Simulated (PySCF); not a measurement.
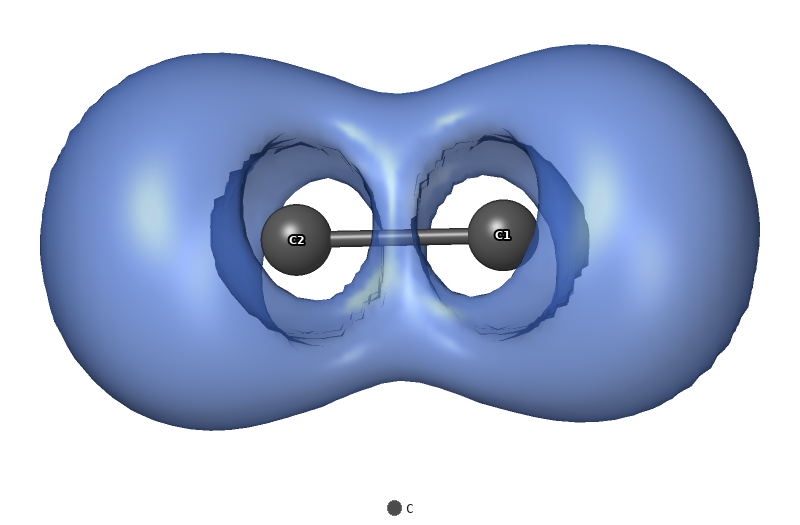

*C$_{2}$ (triplet). Isosurface of the ELF at 0.8 (blue), seen from one side. Core shells and regions of very low density are left out.*

The calculation used PySCF 2.14.0, PBE0/def2-TZVP, non-relativistic Hamiltonian with scalar-relativistic core potentials where named, at a bond length of 1.304 Å.

```xyz
2

C     0.0000    0.0000   -0.6520
C     0.0000    0.0000    0.6520
```

### Describe the localisation domains.

The ELF exceeds this value in one region between bonded C–C atoms (shared pairs).

Values along some short contacts:
C–C (1.30 Å): the ELF peaks at about 0.90 between the atoms; a short, multiple covalent bond.
